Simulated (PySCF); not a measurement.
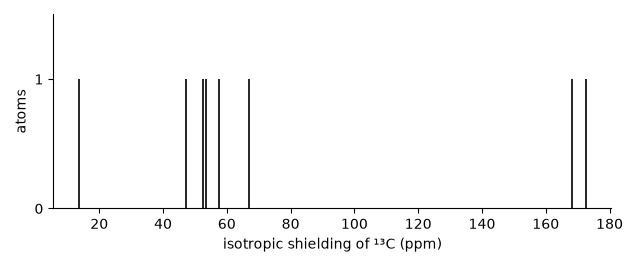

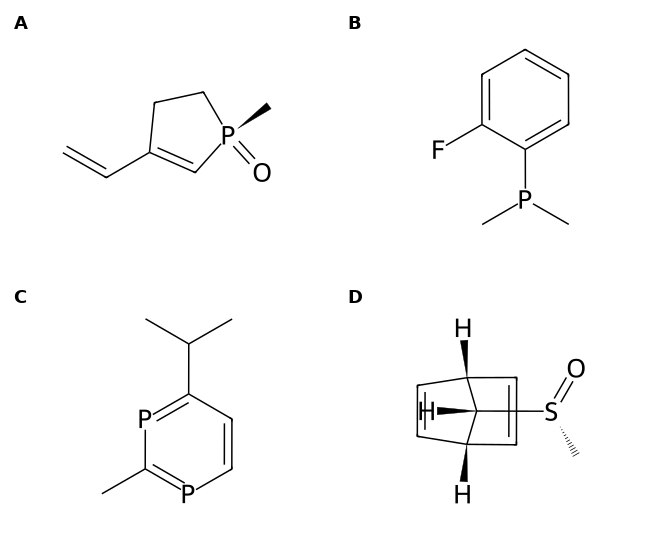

The sticks are computed shieldings of one of the molecules, for one fixed geometry (GFN2-xTB) with near-equal lines merged to their mean. Low shielding means a high chemical shift. Method: GIAO PBE0/pcSseg-1 NMR shielding, non-relativistic, gas phase (PySCF 2.14.0).

> Match the spectrum to a structure.

B, `CP(C)c1ccccc1F`. Its 8 C atoms give lines at 13.5, 47.2, 52.5, 53.4, 57.6, 67.0, 168.3, 172.6 ppm.

The geometry is semi-empirical. Around P such bond lengths and angles can be off by a tenth of an ångström or more and by several degrees, and values that hang on the shape move with them.

Timing: 4 timed runs behind this (PBE0/pcSseg-1 NMR shielding; inputs of 20 to 22 atoms) needed 32 s to 1.8 min of wall time each, on one thread of Arm Neoverse N1 or Arm Neoverse V2. The hosts were shared, so the times are rough.
